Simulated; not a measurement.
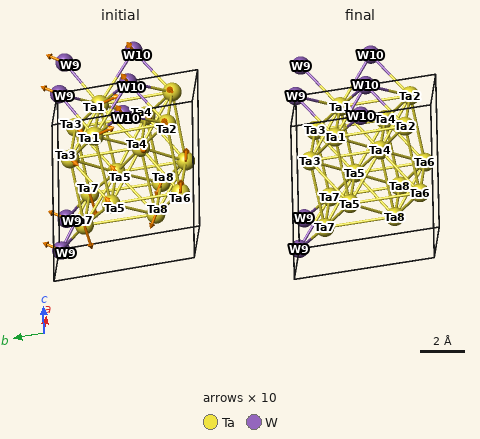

The structure of solid Ta$_{4}$W (a generated structure, set up in P1) (coarse preliminary run) before (left) and after (right) a relaxation, at one scale. The orange arrows give the displacements (the part carried along by the change of the cell is left out), 10 times their true length.

The picture is a ball-and-stick view of the cell of the calculation, repeated 2 × 1 × 1 with one cell outlined, seen from a free direction.

Theory: DFT PBE, scalar-relativistic, plane waves, PAW.

Input
```yaml
crystal:
  lattice:
    - [3.2517882561, 0.0334607287, -0.0702035571]
    - [-0.0669214575, -6.550081592, 0.0680344939]
    - [-1.4320960541, 1.7065884782, -8.3683751042]
  atoms:
    - { symbol: Ta, position: [0.4153655002, 0.71719918, 0.8020353496] }
    - { symbol: Ta, position: [0.3830474268, 0.1987546826, 0.8096658077] }
    - { symbol: Ta, position: [0.8147150573, 0.9069927938, 0.6039186123] }
    - { symbol: Ta, position: [0.8216758847, 0.4041403301, 0.5999546675] }
    - { symbol: Ta, position: [0.1939130522, 0.5949232563, 0.3944832293] }
    - { symbol: Ta, position: [0.1725324353, 0.0993525658, 0.3954762624] }
    - { symbol: Ta, position: [0.6029239029, 0.8032198522, 0.207105112] }
    - { symbol: Ta, position: [0.6071649449, 0.2940199125, 0.1987244319] }
    - { symbol: W, position: [-0.0144960741, -0.0138208293, -0.0041716114] }
    - { symbol: W, position: [0.0031578698, 0.4952182562, -0.0071918612] }
basis:
  ecutwfc: 420
kpoints:
  mp_grid: { grid: [6, 4, 6] }
hamiltonian:
  xc: pbe
scf:
  occupations: { method: gaussian, width: 0.2 }
  lower_state_search: "off"
output:
  forces: true
  stress: true
  eigenvalues: true
relax:
  adjacent_minimum: "off"
  f_tol: 0.025
  max_steps: 60
  cell: { stress_tol: 0.25 }
```

Run as
```bash
dft run input.yaml --threads 1 --pin off --max-ram 3072MiB --backend cpu --events-out ev --progress --plain --runs-dir out
```

Q: Summarise the run.

A: The run was cut off at its time limit before the relaxation converged, so the last structure is only a point on the way. Over 3 geometry steps the energy falls by 65.5 meV per atom. Largest force component: 1.9 eV/Å at the start, 0.027 eV/Å at the end. The pressure goes from 0.42 to −0.21 GPa. Ta1 moves most relative to the cell: 0.13 Å along [−2 −3 1]. By element the largest moves are Ta 0.13 Å, W 0.10 Å. Cell: a 3.253 → 3.288 Å (+1.1 %), b 6.551 → 6.527 Å (−0.4 %), c 8.660 → 8.619 Å (−0.5 %), α 101.9° → 101.0°, β 98.2° → 101.0°, γ 91.2° → 90.0°. Volume −0.2 %. Near-neighbour distances that change, for instance: Ta1–Ta7 3.400 → 3.185 Å, Ta3–Ta6 3.030 → 2.862 Å, Ta8–W10 2.975 → 2.813 Å, Ta7–W9 2.962 → 2.813 Å. Within 0.06 Å the space group is P1 at the start and I4/mmm at the end; at a tighter tolerance small leftover displacements or strains of the cell lower it.

The PBE cell relaxation behind this (10 atoms in its input) was stopped at its time limit after 9.4 min of wall time on one thread of Arm Neoverse V2, with a peak memory of 0.93 GiB. The host was shared with other jobs. The program was a development build.
